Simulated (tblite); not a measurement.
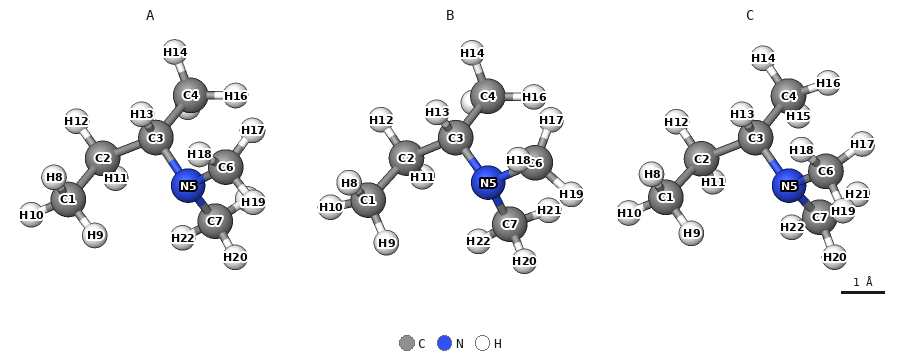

3 geometries from one relaxation of C$_{6}$H$_{15}$N, in shuffled order. The picture is a ball-and-stick view, seen at a tilt.

These are results of GFN2-xTB geometry optimisation, gas phase in tblite, not measurements. 

Order the frames from highest to lowest energy.

B, A, C. They are steps 0, 29, 85, at +0.694 eV, +0.092 eV relative to the last. The atom that moves furthest after the best rigid fit is H19 (0.93 Å). By element the largest moves are H 0.93 Å, C 0.40 Å, N 0.19 Å. Among the contacts that change: C4–H15 1.132 → 1.087 Å, C1–H10 1.123 → 1.088 Å, C3–N5 1.425 → 1.459 Å, C2–C3 1.506 → 1.535 Å. Among the angles between lasting bonds that change: C3–C4–H16 116.8° → 110.6°, C2–C1–H9 115.7° → 109.8°, N5–C7–H22 115.4° → 110.1°. Groups turn about N5–C6 by about 40°, C3–C4 by about 40°, C3–N5 by about 20°. After 85 geometry steps the energy has fallen by 0.694 eV.

The GFN2-xTB geometry optimisation behind this (22 atoms in its input) took 0.88 s (wall time) on one thread of Arm Neoverse N1, with a peak memory of 0.18 GiB. The host was shared with other jobs.
